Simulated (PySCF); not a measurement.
# C₄H₉F₃Si (SMILES C[SiH2]CC(F)(F)CF): what the fields show

Input

```
{"job": {"kind": "uv", "xc": "wB97X-D", "basis": "def2-SVPD", "nstates": 8, "ntriplets": 3}, "charge": 0, "multiplicity": 1}
C      2.169695    -0.637154    -0.087286
Si     1.011836     0.263056     1.112682
C     -0.118467     1.478703     0.157428
C     -1.038523     0.831454    -0.843101
F     -0.328922     0.184581    -1.821567
F     -1.741959     1.786340    -1.533016
C     -2.024302    -0.188956    -0.263225
F     -2.444844     0.184455     0.979841
H      1.623644    -1.232048    -0.814337
H      2.783740     0.066815    -0.642894
H      2.838651    -1.302881     0.449677
H      1.771211     1.104142     2.044223
H      0.180732    -0.690947     1.855479
H     -0.743703     2.032034     0.856362
H      0.486169     2.207035    -0.384688
H     -2.906325    -0.267225    -0.906217
H     -1.525630    -1.157913    -0.169271
```

Launched as:

```sh
OMP_NUM_THREADS=1 python probes_run.py task.json out
```

Geometry: GFN2-xTB.

Method: wB97X-D/def2-SVPD, SCF density, gas phase in PySCF.

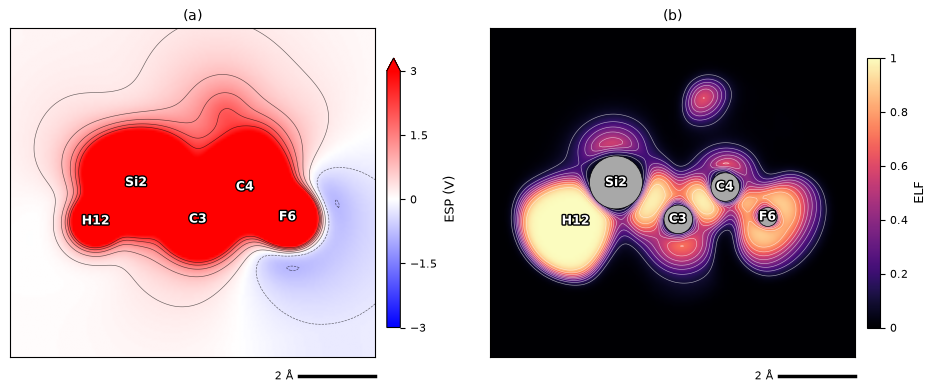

Figure 1. (a) molecular electrostatic potential; (b) electron localisation function on the plane of atoms C3, C4 and F6. Grey discs cover the atomic cores in the ELF map.

What does the map show?

Answer. Atoms in the plane: Si, C, F and H. C–F (1.37 Å): the ELF peaks at about 0.85 between the atoms (a polar covalent bond). C–C (1.51 Å): the ELF peaks at about 0.95 between the atoms: a shared electron pair. C–Si (1.92 Å): the ELF peaks at about 0.95 between the atoms (a shared electron pair). Si–H (1.47 Å): the ELF climbs to about 1 towards the hydrogen, as it does in any bond to H. The ELF also peaks beside F6, away from the bonds: lone-pair regions. In this plane, outside the dense part of the molecule, the potential is most negative (−0.8 V) near F6.

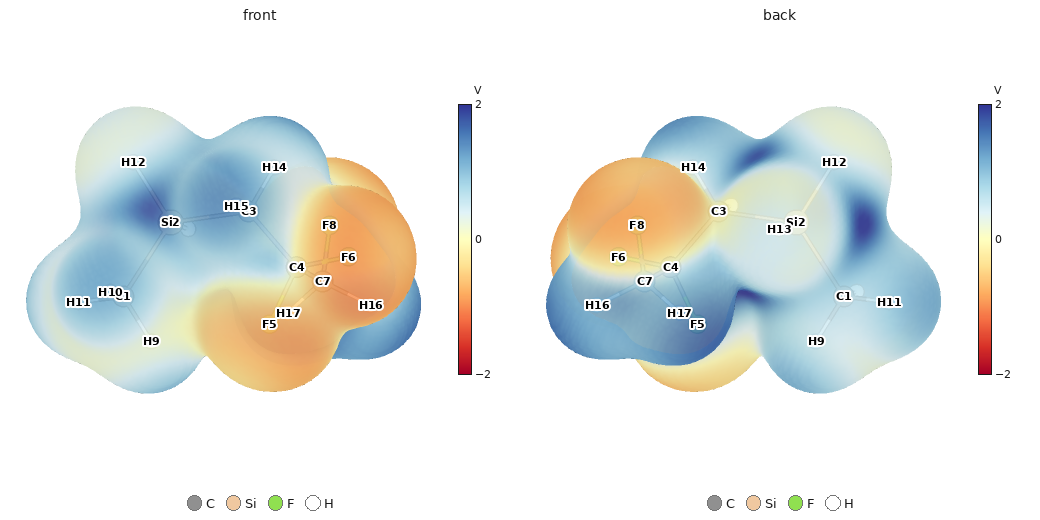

Figure 2. The electrostatic potential painted on the density surface at 0.004 e/bohr³, seen from the front and from behind; red is negative and blue positive.

Where is the surface potential most negative and most positive?

Answer. The most negative region (about −0.9 V, or −21 kcal/mol for a unit charge) lies over F6, the most positive (about +1.9 V, or +44 kcal/mol for a unit charge) over Si2.

Time and hardware: the TDDFT wB97X-D/def2-SVPD run behind this (17 atoms in its input) needed 2.4 min of wall time on one thread of Arm Neoverse N1, with a peak memory of 1.1 GiB. The host was shared, so the time is rough.
